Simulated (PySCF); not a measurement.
| atom | x (Å) | y (Å) | z (Å) |
| --- | --- | --- | --- |
| C | 0.8857 | -1.5475 | -0.5765 |
| C | 0.2651 | -1.0302 | 0.7088 |
| F | -0.7273 | -1.9306 | 1.0958 |
| C | -0.3442 | 0.3585 | 0.6114 |
| Si | -1.8127 | 0.4370 | -0.6115 |
| Si | 0.9763 | 1.6970 | 0.3162 |
| H | 1.7355 | -0.9293 | -0.8506 |
| H | 1.2227 | -2.5724 | -0.4336 |
| H | 0.1530 | -1.5318 | -1.3792 |
| H | 1.0053 | -1.0723 | 1.5218 |
| H | -0.7719 | 0.5642 | 1.6000 |
| H | -2.5678 | 1.6526 | -0.3021 |
| H | -1.3174 | 0.5233 | -1.9898 |
| H | -2.6670 | -0.7380 | -0.4697 |
| H | 1.4260 | 1.6933 | -1.0777 |
| H | 0.4013 | 3.0010 | 0.6429 |
| H | 2.1305 | 1.4371 | 1.1838 |

Geometry: GFN2-xTB.

Theory: PBE0/pcSseg-1, SCF density, gas phase, non-relativistic (PySCF).

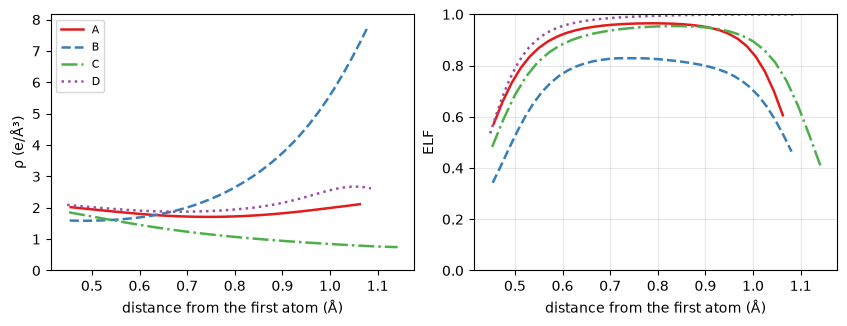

C$_{3}$H$_{11}$FSi$_{2}$ (SMILES C[C@H](F)C([SiH3])[SiH3]). Electron density and ELF along straight lines between neighbouring atoms. The curves leave out the atomic cores.

Which curve belongs to which contact (C–C, C–F, C–H and C–Si)? The first atom named is at distance zero.

Curve A: C–C (1.52 Å): ρ at the midpoint is about 1.7 e/Å³; the ELF peaks at about 0.95 between the atoms (localised, covalent bonding). Curve B: C–F (1.39 Å): ρ is about 2 e/Å³ halfway, with its minimum of 1.6 e/Å³ about 0.5 Å from C; the ELF peaks at about 0.85 between the atoms, as expected for a shared but strongly polarised pair. Curve C: C–Si (1.90 Å): the density is about 0.89 e/Å³ at the midpoint; the ELF peaks at about 0.95 between the atoms, as expected for a covalent bond. Curve D: C–H (1.09 Å): the density is about 2 e/Å³ at the midpoint; the ELF climbs to about 1 towards the hydrogen, as it does in any bond to H; a covalent bond by its length.

Run time: the PBE0/pcSseg-1 NMR shielding run behind this (17 atoms in its input) needed 33 s on one thread of Arm Neoverse V1, with a peak memory of 0.79 GiB. The host was shared with other jobs, which can slow a run.
